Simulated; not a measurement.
**Geometry relaxation, with input and output: GaClO**

GaClO, computed with PBE0/def2-SVP, RKS.

Figures and captions count atoms from 1; the log counts them from 0 in places.

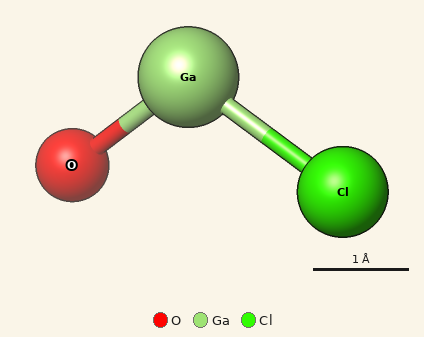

**Figure 1.** The input geometry (ball-and-stick view, seen at a tilt). Sticks mark near contacts.

### The input
```yaml
crystal:
  periodic: [false, false, false]
  atoms:
    - {symbol: O, position_ang: [-1.739800, -0.117700, -0.212200]}
    - {symbol: Ga, position_ang: [0.030900, 0.144300, -0.061200]}
    - {symbol: Cl, position_ang: [1.050700, -1.557300, 0.708800]}
basis:
  gaussian:
    orbitals: def2-SVP
hamiltonian:
  xc: {name: PBE0}
relax: {}
```

Run as:
```bash
dft run run.yaml --threads 1 --pin off --max-ram 3480MiB --events-out events.jsonl --progress --plain --runs-dir runs
```

### What the program printed
```
The last accepted step is kept in runs//last_step.txt (removed where the run ends without a failure and the disk answers)
Functional definition: PBE0
  name "PBE0"
  parameter a = 0.25
  parameter kappa = 0.804
  parameter beta = 0.06672455060314922
  exchange = (1 - a)*pbe_x(kappa = kappa, mu = beta*pi^2/3) + a*exact_x
  correlation = pbe_c(beta = beta)
643 factors; integrals over basis functions are off by at most 3.8e-4 eV
mean field evaluation 1: about -66909.0207 eV, gradient 7.1e1 eV
mean field evaluation 2: about -66731.6233 eV, gradient 1.9e2 eV
mean field evaluation 4: about -66916.7176 eV, gradient 4.3e1 eV
mean field evaluation 8: about -66921.1086 eV, gradient 4.2e-1 eV
mean field evaluation 16: about -66921.1166 eV, gradient 5.5e-5 eV
mean field -66921.11662934 eV, -2459.3056753661 hartree, gradient 5.5e-5 eV, S^2 0.000000; 0 other end points of the search recorded, 0 dependent functions left out
the calculation of the forces begins
reference -66921.11665205 eV, -2459.3056762006 hartree; 28, 28 occupied and 36, 36 virtual orbitals, 643 factors
relax step   1: F+E_penalty+E_count = -66921.11662934 eV  Δ(F+E_penalty+E_count) = +0.000e0 eV  max|allowed force component| = 3.667e0 eV/Å  Δτ_max = 0.0000 Å  (31 SCF iters, accepted)
these checks for a lower state are left out or cut short: starts, cluster_reference, orbital_swaps, neighbouring_geometries, increment
643 factors; integrals over basis functions are off by at most 3.7e-4 eV
mean field -66921.74752137 eV, -2459.3288602207 hartree, gradient 1.4e-5 eV, S^2 0.000000; 0 other end points of the search recorded, 0 dependent functions left out
the calculation of the forces begins
reference -66921.74754411 eV, -2459.3288610562 hartree; 28, 28 occupied and 36, 36 virtual orbitals, 643 factors
relax step   2: F+E_penalty+E_count = -66921.74752137 eV  Δ(F+E_penalty+E_count) = -6.309e-1 eV  max|allowed force component| = 3.165e0 eV/Å  Δτ_max = 0.1992 Å  (38 SCF iters, accepted)
these checks for a lower state are left out or cut short: starts, cluster_reference, orbital_swaps, neighbouring_geometries, increment
643 factors; integrals over basis functions are off by at most 3.2e-4 eV
mean field evaluation 32: about -66922.2310 eV, gradient 9.3e-2 eV
mean field -66922.23101646 eV, -2459.3466283374 hartree, gradient 7.6e-6 eV, S^2 0.000000; 0 other end points of the search recorded, 0 dependent functions left out
the calculation of the forces begins
reference -66922.23103945 eV, -2459.3466291825 hartree; 28, 28 occupied and 36, 36 virtual orbitals, 643 factors
relax step   3: F+E_penalty+E_count = -66922.23101646 eV  Δ(F+E_penalty+E_count) = -4.835e-1 eV  max|allowed force component| = 1.293e0 eV/Å  Δτ_max = 0.1980 Å  (40 SCF iters, accepted)
these checks for a lower state are left out or cut short: starts, cluster_reference, orbital_swaps, neighbouring_geometries, increment
643 factors; integrals over basis functions are off by at most 3.2e-4 eV
mean field -66922.46585674 eV, -2459.3552585588 hartree, gradient 2.6e-5 eV, S^2 0.000000; 0 other end points of the search recorded, 0 dependent functions left out
the calculation of the forces begins
reference -66922.46587936 eV, -2459.3552593900 hartree; 28, 28 occupied and 36, 36 virtual orbitals, 643 factors
relax step   4: F+E_penalty+E_count = -66922.46585674 eV  Δ(F+E_penalty+E_count) = -2.348e-1 eV  max|allowed force component| = 7.845e-1 eV/Å  Δτ_max = 0.1999 Å  (35 SCF iters, accepted)
these checks for a lower state are left out or cut short: starts, cluster_reference, orbital_swaps, neighbouring_geometries, increment
643 factors; integrals over basis functions are off by at most 3.1e-4 eV
mean field -66922.50593179 eV, -2459.3567312896 hartree, gradient 2.5e-5 eV, S^2 0.000000; 0 other end points of the search recorded, 0 dependent functions left out
the calculation of the forces begins
reference -66922.50595440 eV, -2459.3567321206 hartree; 28, 28 occupied and 36, 36 virtual orbitals, 643 factors
relax step   5: F+E_penalty+E_count = -66922.50593179 eV  Δ(F+E_penalty+E_count) = -4.008e-2 eV  max|allowed force component| = 4.748e-2 eV/Å  Δτ_max = 0.1176 Å  (31 SCF iters, accepted)
these checks for a lower state are left out or cut short: starts, cluster_reference, orbital_swaps, neighbouring_geometries, increment
643 factors; integrals over basis functions are off by at most 3.1e-4 eV
mean field -66922.50600915 eV, -2459.3567341323 hartree, gradient 9.5e-6 eV, S^2 0.000000; 0 other end points of the search recorded, 0 dependent functions left out
the calculation of the forces begins
reference -66922.50603175 eV, -2459.3567349629 hartree; 28, 28 occupied and 36, 36 virtual orbitals, 643 factors
relax step   6: F+E_penalty+E_count = -66922.50600915 eV  Δ(F+E_penalty+E_count) = -7.736e-5 eV  max|allowed force component| = 2.300e-3 eV/Å  Δτ_max = 0.0048 Å  (33 SCF iters, accepted)
643 factors; integrals over basis functions are off by at most 3.1e-4 eV
mean field evaluation 64: about -66922.5060 eV, gradient 9.5e-6 eV
```

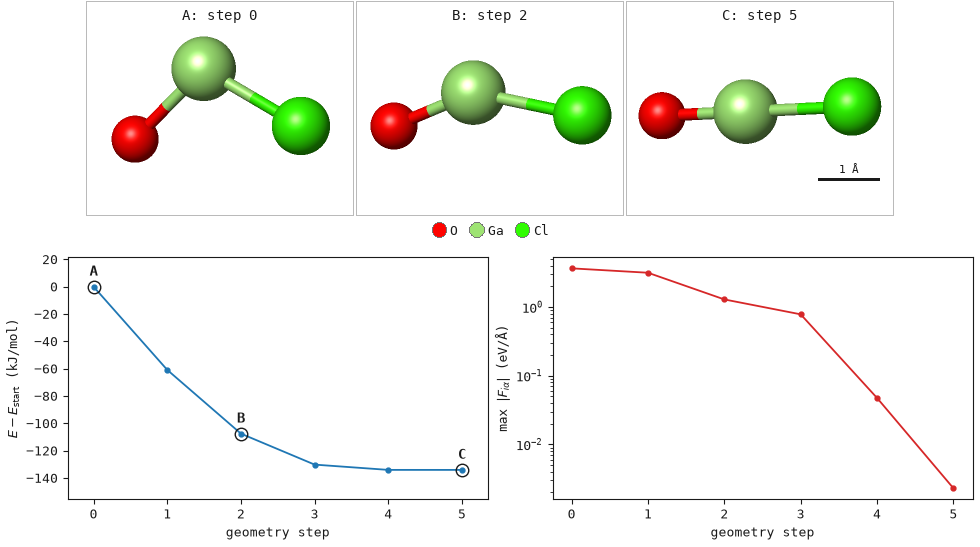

**Figure 2.** Frames of the relaxation (ball-and-stick view, seen at a tilt) above the curves, on which the letters mark them (the first geometry is step 0 here and step 1 in the log).

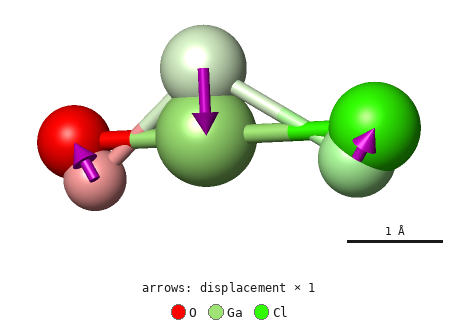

**Figure 3.** Start (faint) and end (solid) with the displacements as pink arrows, at true length (ball-and-stick view, seen at a tilt). The two geometries are laid on each other by the best rigid fit. Ga2 moves most after the best rigid fit: 0.71 Å. By element the largest moves are Ga 0.71 Å, O 0.46 Å, Cl 0.39 Å. Distances before and after: O1–Ga2 1.796 → 1.645 Å, Ga2–Cl3 2.128 → 2.099 Å. Among the angles that change: O1–Ga2–Cl3 112.7° → 179.9°. After 5 geometry steps the energy has fallen by 134.1 kJ/mol. Largest force component: 3.7 eV/Å at the start, 0.0023 eV/Å at the end. (Atoms are counted from 1 in the order of the input.)

```
mean field -66922.50600915 eV, -2459.3567341323 hartree, gradient 9.5e-6 eV, S^2 0.000000; 1 other end points of the search recorded, 0 dependent functions left out
the calculation of the forces begins
reference -66922.50603175 eV, -2459.3567349629 hartree; 28, 28 occupied and 36, 36 virtual orbitals, 643 factors
Total energy: -66922.50603175 eV, -2459.3567349629 hartree
Atom 0 at    -1.721621     0.326861    -0.373572 Å, force     0.002140    -0.002300     0.001147 eV/Å
Atom 1 at    -0.346319    -0.440146     0.101544 Å, force    -0.000535     0.002274    -0.000913 eV/Å
Atom 2 at     1.409741    -1.417415     0.707429 Å, force    -0.001605     0.000026    -0.000234 eV/Å
Dipole moment:     0.549783    -0.306934     0.190048 e Å
```

### Trajectory as extended XYZ (Å, eV, eV/Å), 6 frames, from step=1 to step=6
```
3
Properties=species:S:1:pos:R:3:forces:R:3 step=1 energy=-66921.11663
O    -1.7398   -0.1177   -0.2122    2.7935   1.3917  -0.1225
Ga    0.0309    0.1443   -0.0612   -3.6675  -1.6321   0.0889
Cl    1.0507   -1.5573    0.7088    0.8740   0.2404   0.0336
3
Properties=species:S:1:pos:R:3:forces:R:3 step=2 energy=-66921.74752
O    -1.8115    0.0462   -0.2827    2.9488   0.5458   0.2111
Ga   -0.0715   -0.0201   -0.0149   -3.1650  -1.1730  -0.0101
Cl    1.2248   -1.5568    0.7330    0.2162   0.6273  -0.2010
3
Properties=species:S:1:pos:R:3:forces:R:3 step=3 energy=-66922.23102
O    -1.7926    0.1657   -0.3241    0.5442   0.3834  -0.0653
Ga   -0.1994   -0.1669    0.0213   -0.1016  -1.2932   0.4626
Cl    1.3337   -1.5296    0.7382   -0.4426   0.9098  -0.3974
3
Properties=species:S:1:pos:R:3:forces:R:3 step=4 energy=-66922.46586
O    -1.7545    0.2666   -0.3560    0.4960   0.0217   0.0614
Ga   -0.2760   -0.3433    0.0757   -0.7845  -0.0302  -0.0985
Cl    1.3723   -1.4540    0.7157    0.2885   0.0086   0.0372
3
Properties=species:S:1:pos:R:3:forces:R:3 step=5 energy=-66922.50593
O    -1.7238    0.3250   -0.3732    0.0475  -0.0176   0.0131
Ga   -0.3436   -0.4363    0.1005   -0.0435   0.0085  -0.0092
Cl    1.4092   -1.4194    0.7081   -0.0040   0.0090  -0.0039
3
Properties=species:S:1:pos:R:3:forces:R:3 step=6 energy=-66922.50601
O    -1.7216    0.3269   -0.3736    0.0021  -0.0023   0.0011
Ga   -0.3463   -0.4401    0.1015   -0.0005   0.0023  -0.0009
Cl    1.4097   -1.4174    0.7074   -0.0016   0.0000  -0.0002
```

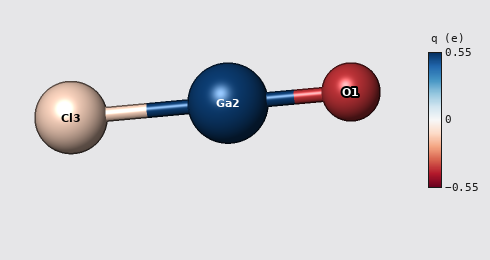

**Figure 4.** Mulliken charges, as the colour of each atom (ball-and-stick view, seen at a tilt; atoms are numbered from 1 in the order of the input). By element: O −0.40, Ga +0.52 and Cl −0.12 e.

### Key numbers

| quantity | value |
| --- | --- |
| outcome | converged |
| total energy | −2459.356735 hartree |
| basis functions | 64 |
| largest force | 0.003 eV/Å |
| SCF solution under orbital rotations | stable |
| dipole moment | 3.16 D |
| hardware | 1 thread of Arm Neoverse V1, 24 GiB of memory available, shared host |
| wall time | 13 s |
| peak memory | 0.12 GiB |
